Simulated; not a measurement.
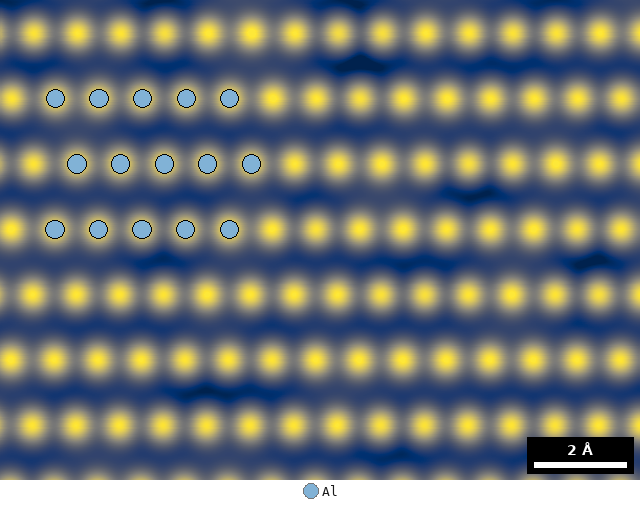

HAADF-like image of Al (Fm-3m, No. 225) along [221]. Simulated incoherent Z contrast: every atom adds Z^1.6 spread by a probe of 0.58 Å full width; channelling and multiple scattering are left out. The probe carries 15 % of its weight in a tail 2.5 times as wide. The display is stretched by a gamma of 0.65; percentages refer to the linear signal. A slight drift and the speckle of an amorphous layer were added. Structure used: a calculation's starting geometry.

Coloured dots in one corner mark the columns of the model.

**Interpret the image.**

The columns repeat on a centred rectangular net of 0.95 × 2.86 Å (plane group c2mm). All columns are alike (Al). The shortest distance between visible columns is 0.95 Å in projection. Along the beam the structure repeats every 12.13 Å (by the cell; the image doesn't show it).

Timing: a run of the PBE single point behind this took 8.7 s on 2 threads (processor not recorded). The program was a development build.
